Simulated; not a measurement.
# ZrN/AlN/HfN: predicting the conductance of a thicker barrier

**Method.** Plane waves with PAW datasets, PBE. Interfaces are relaxed in a short slab (with D3(BJ) where the barrier is layered), set between ideal electrode layers that go on as semi-infinite leads, and the zero-bias conductance G at 300 K comes from T(E) on a typed mesh. The error is the largest of the program's estimates from energy step, mesh, the leads' potential steps and neutrality; its separate bound for narrow resonances between the energies solved isn't counted and can be far larger. The lower electrode is ZrN (rock salt 111), the upper HfN (rock salt 111) and the barrier AlN (wurtzite 0001), on a net of side 3.253 Å; d is the distance between the electrodes' last planes.

The runs shown:

| planes in the barrier | d (Å) | G (S/m²) | error (%) | lead step (meV) |
| --- | --- | --- | --- | --- |
| 4 | 7.01 | 1.67e13 | 35 | 55 |
| 8 | 11.91 | 1.60e11 | 24 | 36 |
| 12 | 16.80 | 1.12e10 | 48 | 55 |

**Question.** A further run has 16 planes, d = 21.70 Å. Fit G ∝ exp(−βd) to the rows shown and predict its conductance.

**Worked fit.** Take y = ln G: 30.44, 25.80 and 23.14. The means are d = 11.91 Å and y = 26.46; Σ(Δd Δy) = −35.78 and Σ(Δd)² = 47.92, so the slope is −0.747 Å⁻¹ (β = 0.747 Å⁻¹). At d = 21.70 Å, y = 26.46 − 0.747 × 9.79 = 19.15, or G = 2.07e8 S/m².

Check: The run gave 2.39e8 S/m², with an error estimate of 42 % and a lead step of 55 meV. The prediction is 0.866 times that, too low by 13 %. That lies within the runs' own error estimates, carried through the fit.

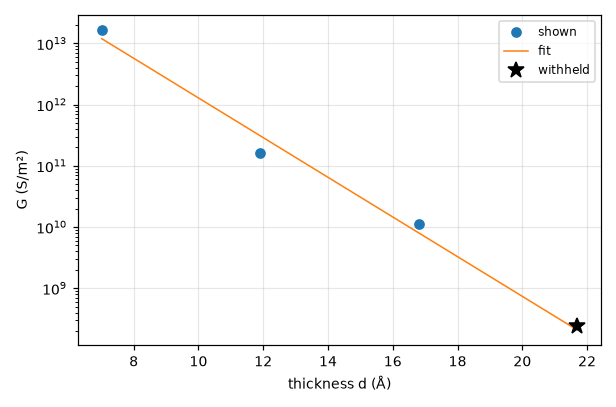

Fit and withheld run.

Caveats: The interfaces are ideal, one cell wide, strained to a common net and relaxed from one registry with their symmetry kept. PBE's gaps are too small, so true decay constants are likely larger where the Fermi level lies deep in a gap. No spin-orbit coupling, phonons, disorder or image charges enter. The rows shown are chosen by tests on error estimates (under 100 to 120 %), lead steps (under 150 meV, though the program warns over 25), intact interfaces and, for fits, a steady trend in the rows shown; the data set holds 414 series of this kind, and not all pass.

Measured cost of this study's runs, whether or not they are used above (PBE, cutoff 420 eV), all on 4 threads of Arm Neoverse V2, shared host:

| run | formula | atoms | k-mesh | wall time |
| --- | --- | --- | --- | --- |
| cell relaxation | ZrN | 6 | 12×12×4 | 6 s |
| cell relaxation | HfN | 6 | 12×12×4 | 15 s |
| relaxation of atoms | HfZrAl2N4 | 16 | 8×8×1 | 2 min |
| SCF and transmission | Hf8Zr7Al2N17 | 34 | 12×12×1 | 3.9 min |
| SCF and transmission | Hf8Zr7Al4N19 | 38 | 12×12×1 | 4.3 min |
| SCF and transmission | Hf8Zr7Al6N21 | 42 | 12×12×1 | 5.2 min |
| SCF and transmission | Hf8Zr7Al8N23 | 46 | 12×12×1 | 6.6 min |
